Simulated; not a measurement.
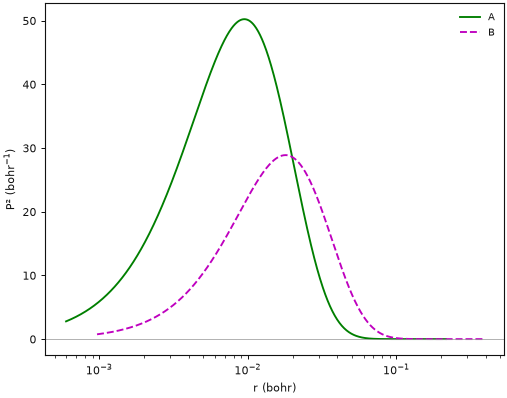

Two nuclei with the same 4 electrons, [He] 2s2, were computed: Po⁸⁰⁺; Te⁴⁸⁺. Theory: scalar-relativistic Kohn-Sham, SCAN, spin-unpolarised, spherical densities, finite nucleus (computed with the in-house radial solver).

The plot shows P² of the 1s orbital in both runs (large components where relativistic).

Question: Which curve belongs to which run?

Answer: A is Po⁸⁰⁺ (⟨r⟩ = 0.0155 bohr, eigenvalue −103.9 keV); B is Te⁴⁸⁺ (⟨r⟩ = 0.0277 bohr, eigenvalue −36.39 keV). The larger nuclear charge pulls the orbital in.

Timing: two timed runs behind this took 0.03 s of wall time each, on one thread (processor not recorded).
